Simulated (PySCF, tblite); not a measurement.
**C₃H₁₀SeSi: geometry, infrared bands and NMR shifts**

What infrared bands and NMR shifts should C₃H₁₀SeSi (`CC(C)[Se][SiH3]`) show?

The runs use tblite 0.8.0 and PySCF 2.14.0, with density-fitted response routines of our own; the level of theory stands in each step. All values are computed, except where a source is named. Atoms are numbered from 0 throughout.

**1. Starting geometry**

15 atoms, charge 0, multiplicity 1; geometry from: force field or distance geometry start.

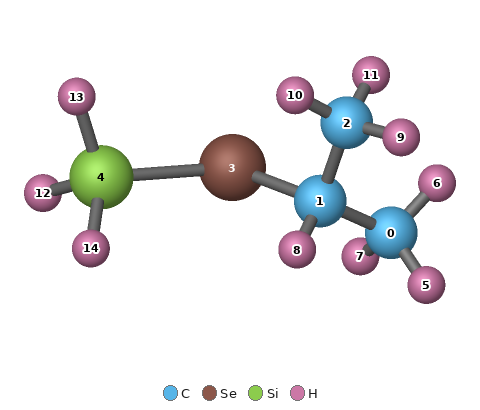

As it starts; carbon blue, selenium brown, silicon green, hydrogen pink, atoms numbered; sticks join atoms by distance.

**2. Geometry optimisation with GFN2-xTB**

What the job is given:

```
{"job": {"kind": "relax", "xc": "GFN2-xTB", "basis": "xTB"}, "charge": 0, "multiplicity": 1}
C     -1.878800    -0.185900    -0.884100
C     -0.707200     0.193700    -0.010700
C     -0.873600    -0.357100     1.407500
Se     0.823800    -0.694900    -0.817300
Si     2.774700     0.382300    -0.439100
H     -2.629100     0.629600    -0.947500
H     -2.397900    -1.091200    -0.533900
H     -1.445200    -0.367500    -1.890300
H     -0.554700     1.278300     0.028000
H     -1.796900     0.065900     1.897800
H     -0.004300    -0.160700     2.049500
H     -1.046700    -1.451800     1.343400
H      3.671300     0.075800    -1.570200
H      3.418100    -0.157500     0.754600
H      2.642100     1.849200    -0.409500
```

Command:

```sh
OMP_NUM_THREADS=1 python probes_run.py task.json out
```

One launch serves the whole session: the jobs run in the order shown.

What it wrote:

```text
step      E/eV     max force
  0    -447.28324    1.350
  1    -447.38035    0.820
  2    -447.42522    0.428
  3    -447.44051    0.342
  4    -447.46038    0.469
  5    -447.47280    0.410
  6    -447.48490    0.252
  7    -447.49383    0.306
  8    -447.50273    0.272
  9    -447.51176    0.288
 10    -447.52069    0.256
 11    -447.52882    0.286
 12    -447.53769    0.311
 13    -447.54913    0.456
 14    -447.56126    0.398
 15    -447.56970    0.198
 16    -447.57482    0.190
 17    -447.57977    0.246
 18    -447.58565    0.320
 19    -447.59222    0.253
 20    -447.59910    0.214
 21    -447.60698    0.237
 22    -447.61653    0.384
 23    -447.62625    0.378
 24    -447.63323    0.194
 25    -447.63724    0.165
 26    -447.64026    0.162
 27    -447.64324    0.220
 28    -447.64627    0.176
 29    -447.64911    0.142
 30    -447.65152    0.110
 31    -447.65367    0.158
 32    -447.65572    0.163
 33    -447.65737    0.085
 34    -447.65839    0.118
 35    -447.65914    0.057
 36    -447.65978    0.059
 37    -447.66042    0.097
 38    -447.66142    0.127
 39    -447.66229    0.097
 40    -447.66292    0.067
 41    -447.66338    0.059
 42    -447.66388    0.070
 43    -447.66439    0.070
 44    -447.66485    0.059
 45    -447.66527    0.059
 46    -447.66583    0.078
 47    -447.66665    0.117
 48    -447.66758    0.111
 49    -447.66827    0.057
 50    -447.66866    0.047
 51    -447.66901    0.057
 52    -447.66960    0.098
 53    -447.67041    0.106
 54    -447.67121    0.070
 55    -447.67183    0.057
 56    -447.67235    0.060
 57    -447.67290    0.076
 58    -447.67348    0.060
 59    -447.67392    0.056
 60    -447.67423    0.043
 61    -447.67454    0.059
 62    -447.67488    0.082
 63    -447.67518    0.054
 64    -447.67543    0.041
 65    -447.67557    0.027
 66    -447.67564    0.025
 67    -447.67578    0.030
 68    -447.67590    0.032
 69    -447.67603    0.031
 70    -447.67619    0.040
 71    -447.67642    0.043
 72    -447.67669    0.040
 73    -447.67695    0.053
 74    -447.67722    0.059
 75    -447.67758    0.059
 76    -447.67810    0.063
 77    -447.67869    0.068
 78    -447.67911    0.041
 79    -447.67934    0.034
 80    -447.67954    0.030
 81    -447.67980    0.057
 82    -447.68015    0.072
 83    -447.68060    0.058
 84    -447.68108    0.055
 85    -447.68157    0.054
 86    -447.68206    0.061
 87    -447.68251    0.062
 88    -447.68279    0.032
 89    -447.68292    0.024
 90    -447.68299    0.019
 91    -447.68304    0.025
 92    -447.68309    0.019
 93    -447.68313    0.011
 94    -447.68315    0.010
```

The steps of the relaxation: (not every step is listed)

| step | energy from step 0 (eV) | largest force (eV/Å) |
| --- | --- | --- |
| 0 | 0.0000 | 1.3499 |
| 1 | -0.0971 | 0.8202 |
| 2 | -0.1420 | 0.4278 |
| 3 | -0.1573 | 0.3423 |
| 4 | -0.1771 | 0.4693 |
| 5 | -0.1896 | 0.4103 |
| 6 | -0.2017 | 0.2522 |
| 7 | -0.2106 | 0.3058 |
| 8 | -0.2195 | 0.2722 |
| 16 | -0.2916 | 0.1899 |
| 24 | -0.3500 | 0.1943 |
| 32 | -0.3725 | 0.1632 |
| 40 | -0.3797 | 0.0673 |
| 48 | -0.3843 | 0.1112 |
| 56 | -0.3891 | 0.0601 |
| 64 | -0.3922 | 0.0409 |
| 72 | -0.3935 | 0.0404 |
| 80 | -0.3963 | 0.0303 |
| 88 | -0.3996 | 0.0316 |
| 89 | -0.3997 | 0.0244 |
| 90 | -0.3998 | 0.0191 |
| 91 | -0.3998 | 0.0245 |
| 92 | -0.3999 | 0.0191 |
| 93 | -0.3999 | 0.0114 |
| 94 | -0.3999 | 0.0102 |

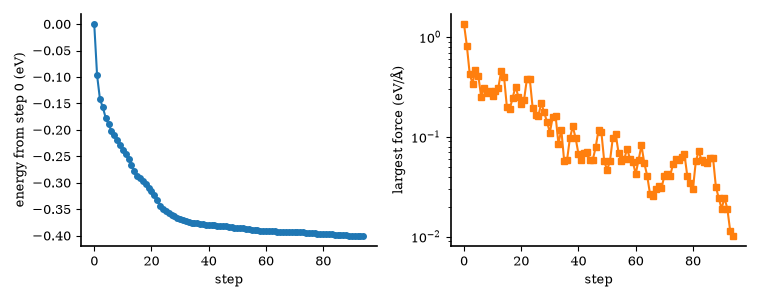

Energy and largest force along the relaxation.

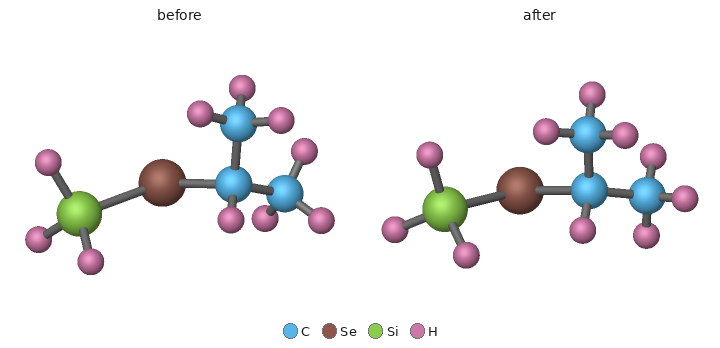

Before and after, at one scale.

Distances of close pairs at the start and the end, largest changes first:

| bond | before (Å) | after (Å) | change (Å) |
| --- | --- | --- | --- |
| C1–Se3 | 1.945 | 2.012 | +0.066 |
| C2–H9 | 1.128 | 1.089 | -0.038 |
| C0–H7 | 1.111 | 1.089 | -0.022 |
| C2–H11 | 1.110 | 1.088 | -0.022 |
| Si4–H12 | 1.476 | 1.455 | -0.021 |
| C0–H5 | 1.110 | 1.089 | -0.021 |
| C1–C2 | 1.530 | 1.517 | -0.014 |
| C0–H6 | 1.101 | 1.089 | -0.012 |

The end geometry stands in the next job.

**3. Vibrational analysis with GFN2-xTB**

What the job is given:

```
{"job": {"kind": "ir", "xc": "GFN2-xTB", "basis": "xTB"}, "charge": 0, "multiplicity": 1}
C     -1.947062    -0.198910    -0.864364
C     -0.630096     0.122889    -0.181810
C     -0.640969    -0.249800     1.288364
Se     0.850279    -0.845551    -1.139408
Si     2.622314     0.293017    -0.292188
H     -2.751982     0.372032    -0.403395
H     -2.174813    -1.259490    -0.771285
H     -1.903476     0.052419    -1.922656
H     -0.391234     1.184128    -0.304571
H     -1.429850     0.299021     1.801530
H      0.309207    -0.009009     1.761772
H     -0.827559    -1.315606     1.406816
H      3.728149     0.010363    -1.193942
H      2.917481    -0.157483     1.067634
H      2.265197     1.709968    -0.274409
```

What it wrote:

```text
mode    cm-1     km/mol
  1      30.2      0.74
  2      84.7      0.24
  3     117.2      0.56
  4     209.3      0.03
  5     228.1      0.43
  6     264.3      1.13
  7     276.5      0.53
  8     378.9     25.29
  9     402.3      1.05
 10     505.6     10.07
 11     512.1     38.05
 12     530.0     17.13
 13     742.9    316.75
 14     763.5    552.15
 15     787.3    146.73
 16     921.9      1.53
 17     939.8      1.90
 18     972.7      0.18
 19    1045.2      4.23
 20    1139.2      2.97
 21    1153.4     46.43
 22    1218.5     53.95
 23    1297.3      3.24
 24    1403.0     12.12
 25    1413.8      7.08
 26    1480.8      2.53
 27    1483.1      0.44
 28    1489.9      5.81
 29    1494.6      2.91
 30    2260.5    289.17
 31    2273.2    189.91
 32    2335.3    224.67
 33    2912.6     30.88
 34    3006.9      5.06
 35    3012.2     76.38
 36    3020.8     11.60
 37    3024.2     26.90
 38    3027.5     12.99
 39    3029.1     20.75
```

Which atoms move in the most intense modes:

| cm⁻¹ | km/mol | atoms |
| --- | --- | --- |
| 743 | 316.8 | H12 48 %, H14 45 % |
| 764 | 552.1 | H12 37 %, H13 37 %, H14 21 % |
| 787 | 146.7 | H13 55 %, H14 33 % |
| 1218 | 54.0 | H8 55 %, C1 14 % |
| 2260 | 289.2 | H13 88 % |
| 2273 | 189.9 | H14 88 % |
| 2335 | 224.7 | H12 96 % |
| 3012 | 76.4 | H5 66 %, H9 25 % |

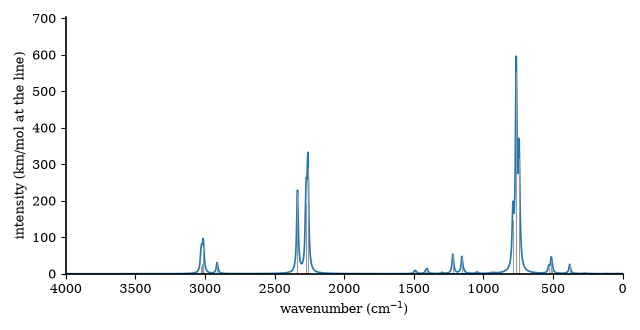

The infrared spectrum from these modes, unscaled. Lines are broadened to a width of 14 cm⁻¹ (Lorentzian).

**4. NMR shieldings: PBE0/pcSseg-1**

Same as in step 3 but for these lines:

```diff
@@ -1,2 +1,2 @@
-{"job": {"kind": "ir", "xc": "GFN2-xTB", "basis": "xTB"}, "charge": 0, "multiplicity": 1}
+{"job": {"kind": "nmr", "xc": "PBE0", "basis": "pcSseg-1"}, "charge": 0, "multiplicity": 1}
 C     -1.947062    -0.198910    -0.864364
```

With the program's defaults for keys left out, this is: GIAO PBE0/pcSseg-1 NMR shielding, non-relativistic, gas phase.

What it wrote:

```text
coarse grid: 54008 points
cycle   1  E = -2810.5242386681  dE = -8.444e-01  |g| = 7.090e-01  |ddm| = 3.408e+00
cycle   2  E = -2810.5286143921  dE = -4.376e-03  |g| = 4.534e-01  |ddm| = 6.174e-01
cycle   3  E = -2810.5572111761  dE = -2.860e-02  |g| = 1.244e-01  |ddm| = 3.969e-01
cycle   4  E = -2810.5609184774  dE = -3.707e-03  |g| = 3.806e-02  |ddm| = 1.455e-01
cycle   5  E = -2810.5612796931  dE = -3.612e-04  |g| = 1.040e-02  |ddm| = 4.172e-02
cycle   6  E = -2810.5613042681  dE = -2.457e-05  |g| = 9.250e-04  |ddm| = 8.386e-03
cycle   7  E = -2810.5613043876  dE = -1.195e-07  |g| = 3.180e-04  |ddm| = 1.263e-03
final grid: 112344 points
cycle   8  E = -2810.5612801645  dE = -2.491e-08  |g| = 4.012e-04  |ddm| = 1.552e-03
cycle   9  E = -2810.5612801477  dE =  1.673e-08  |g| = 5.141e-04  |ddm| = 1.003e-03
cycle  10  E = -2810.5612801944  dE = -4.669e-08  |g| = 2.356e-05  |ddm| = 5.431e-04
cycle  11  E = -2810.5612801945  dE = -1.219e-10  |g| = 9.734e-06  |ddm| = 2.927e-05
converged SCF energy = -2810.5612801945

GIAO shielding tensors (ppm)
atom      isotropic    diamagn.    paramagn.     s11        s22        s33       span
  0 C      159.227     246.529     -87.302    138.998    151.995    186.689     47.691
  1 C      139.724     247.264    -107.539    116.612    135.474    167.087     50.475
  2 C      157.309     248.880     -91.571    138.579    150.261    183.087     44.508
  3 Se    1886.051    3002.242   -1116.191   1369.216   1671.339   2617.599   1248.383
  4 Si     408.338     879.778    -471.440    364.167    397.406    463.441     99.274
  5 H       30.289      29.249       1.039     25.641     27.110     38.116     12.475
  6 H       30.388      30.038       0.350     26.673     28.734     35.757      9.084
  7 H       29.979      29.651       0.328     24.708     28.589     36.641     11.933
  8 H       28.623      33.104      -4.481     24.218     27.441     34.212      9.994
  9 H       30.326      30.631      -0.305     25.666     27.040     38.272     12.606
 10 H       29.990      31.844      -1.854     24.190     30.151     35.630     11.440
 11 H       30.300      31.104      -0.804     27.018     28.563     35.318      8.300
 12 H       27.082      28.537      -1.455     22.983     24.513     33.751     10.768
 13 H       26.973      29.121      -2.148     22.412     25.128     33.379     10.967
 14 H       27.068      29.530      -2.461     23.089     25.002     33.113     10.024
```

Wall time 16 s (1 thread of AMD EPYC 9R45, shared host); peak memory 0.71 GiB.

The references, computed at this level on geometries of the same kind, shield at (ppm): 1H TMS 31.72, 13C TMS 186.9, 29Si TMS 349.2, 77Se Me2Se 1758. Their shielding less the atom's gives the shift. The references are single molecules in the gas phase. Atoms listed in one row are averaged.

| atoms | environment | σ (ppm) | δ (ppm) |
| --- | --- | --- | --- |
| C1 | sp3 CH bonded to Se | 139.7 | 47.2 |
| C0, C2 | methyl carbon | 158.3 | 28.7 |
| H12, H13, H14 | hydrogen on a silicon bonded to Se | 27.04 | 4.68 |
| H8 | hydrogen on an sp3 CH bonded to Se | 28.62 | 3.09 |
| H5, H6, H7, H9, H10, H11 | hydrogen on a methyl carbon | 30.21 | 1.51 |
| Se3 | selenium bonded to C, Si | 1886 | -128 |
| Si4 | silicon bonded to Se, 3 H | 408.3 | -59.2 |

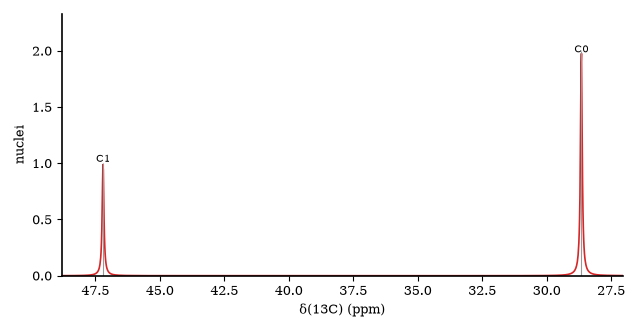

13C lines at the computed shifts, without couplings. Lines are broadened to a width of 0.08 ppm (Lorentzian).

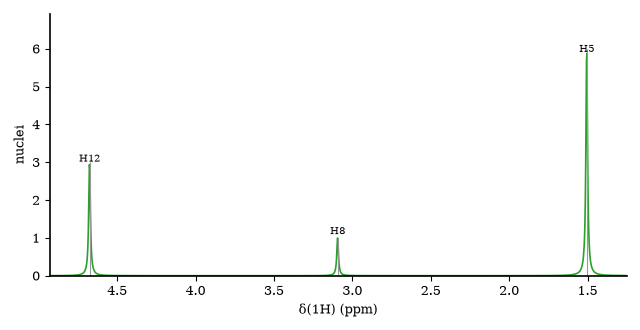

1H lines at the computed shifts, without couplings. Lines are broadened to a width of 0.01 ppm (Lorentzian).

The run also stored atomic charges by several schemes (e):

| atoms | Mulliken | IAO | Hirshfeld | ESP fit |
| --- | --- | --- | --- | --- |
| C0, C2 | -0.19 | -0.42 | -0.12 | -0.45 |
| C1 | -0.44 | -0.17 | -0.02 | 0.23 |
| Se3 | -0.33 | -0.15 | -0.06 | -0.28 |
| Si4 | 0.49 | 0.48 | 0.27 | 0.20 |

Mulliken charges:

C0 -0.20; C1 -0.44; C2 -0.19; Se3 -0.33; Si4 0.49; H5 0.12; H6 0.12; H7 0.13; H8 0.15; H9 0.12; H10 0.13; H11 0.12; H12 -0.07; H13 -0.07; H14 -0.08

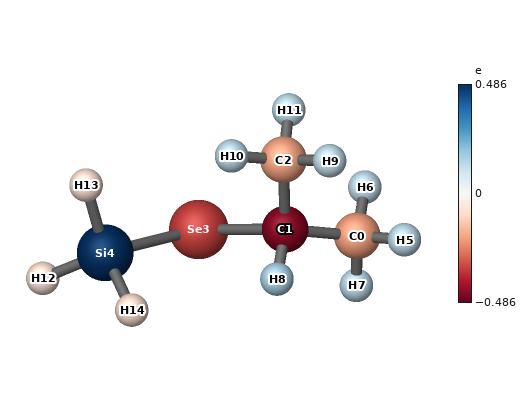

Mulliken charges, as colours on the atoms.

Mayer bond orders: C0–C1 1.02, C1–C2 0.99, C1–Se3 1.00, Se3–Si4 0.97.

**5. Results**

| quantity | value |
| --- | --- |
| strongest single infrared mode (GFN2-xTB) | 764 cm⁻¹, 552 km/mol |
| zero-point energy (GFN2-xTB) | 73.2 kcal/mol |
| 13C shifts against TMS (PBE0/pcSseg-1, means over atoms taken as alike) | 47.2, 28.7 ppm |
| 1H shifts against TMS (PBE0/pcSseg-1, means over atoms taken as alike) | 4.68, 3.09, 1.51 ppm |
| 77Se shifts against Me2Se (PBE0/pcSseg-1) | -128 ppm |
| 29Si shifts against TMS (PBE0/pcSseg-1) | -59.2 ppm |

**Reading.** Relaxing lowered the energy by 0.400 eV in 94 steps; the close pair that moved most is C1–Se3, from 1.945 to 2.012 Å. No mode is imaginary among the 39: a minimum at this level. The strongest single mode, at 764 cm⁻¹, moves mainly H12 and H13. Unscaled tight-binding wavenumbers are off by several per cent, some by more. Its intensities can rank the bands wrongly. At PBE0/pcSseg-1: The largest span, 1248 ppm, is at Se3, where the paramagnetic term is -1116 ppm. Spin-orbit coupling is left out, which matters for shieldings and couplings at and beside the heavy atoms.
